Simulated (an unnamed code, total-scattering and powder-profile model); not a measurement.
## A powder scan of CdH2S2

Simulated profile: kinematic lines, pseudo-Voigt shape with a Gaussian part from the instrument and a Lorentzian part 0.9λ/(D cos θ) + 4ε tan θ from the sample; no absorption or asymmetry.

Set-up: Cu Kα1+Kα2 X-rays, λ = 1.5406 Å (Kα1); 10° to 75° in steps of 0.02°; instrument width H² = U tan²θ + V tan θ + W with U = 0.0123, V = -0.00573, W = 0.0106 deg²; strongest peak 30000 counts, Poisson noise, background 1 % of it at low angle. The phase is pure CdH2S2. The structure is made up (other elements in a known structure type) and was relaxed with DFT (PBEsol) in that symmetry; it need not be stable. Peaks picked from the smoothed scan:

```tsv
2θ (°)	height	FWHM (°)
15.664	100.0	0.121
24.924	33.5	0.140
29.567	97.2	0.155
31.614	2.5	0.169
40.663	44.1	0.188
43.876	25.5	0.201
46.861	19.1	0.206
48.219	1.1	0.229
51.118	2.9	0.230
53.788	10.6	0.237
55.033	14.0	0.248
61.348	8.6	0.268
66.000	1.3	0.278
67.213	1.8	0.285
69.589	1.7	0.196
71.828	7.0	0.358
72.886	4.0	0.189
```

Picked widths are read at half the prominence, so those of peaks with close neighbours or at the end of the range are artefacts. Each line has a Kα2 partner, which isn't picked apart here.

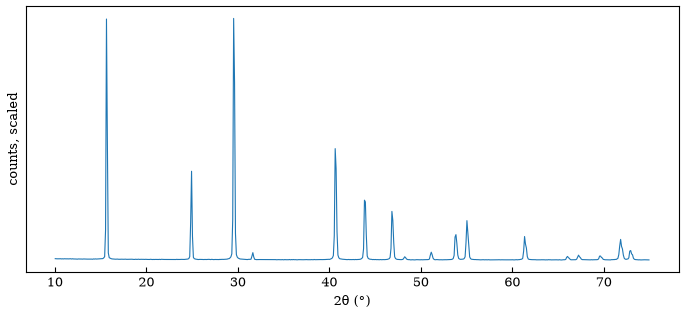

Q: What cell do the peaks give, and how far can it be trusted?

On hexagonal axes (1/d² = 4(h² + hk + k²)/(3a²) + l²/c²) the peaks free of neighbours at other d are 15.664° = 001, 24.924° = 100, 29.567° = 011, 31.614° = 002, 40.663° = 012, 43.876° = 110, 46.861° = 111, 51.118° = 200, 53.788° = 201, 61.348° = 202, 66.000° = 004, 67.213° = 113, 69.589° = 210, 72.886° = 023. Least squares on the picked positions gives a = 4.1238 Å, c = 5.6573 Å, r.m.s. 0.0077° in 2θ. The other picked peaks are weak, overlap or lie at the end of the range, and are left out of the fit. Where Kα1 and Kα2 aren't resolved the maximum lies above the Kα1 position, which biases the cell low.

The simulation used a = 4.1243 Å, c = 5.6571 Å in P-3m1, with microstrain 0.0005; 19 lines above 0.2 % of the strongest lie in the range and 17 maxima were picked. The fitted edges miss the true ones by up to 0.0005 Å.

In the true structure no condition holds for general hkl: the lattice is primitive. The space group sets no further condition on zones or rows. Absences alone leave P3, P-3, P312, P321, P3m1, P31m, P-31m, P-3m1, P6, P-6, P6/m, P622, P6mm, P-6m2, P-62m and P6/mmm; intensities must choose among them.

Cost of the run (unnamed code, cell relaxation, PBEsol, CdH2S2, 5 atoms, k-mesh 8×8×5, cutoff 420 eV): 6.7 s of wall time on 4 threads of Arm Neoverse V2, shared host.

[Logs are printed without paths, hosts, clocks, repeated set-up lines and the standing remarks that a program may print on its own settings, such as how far it seeks lower states.]

[A formula made up here can match a known compound.]
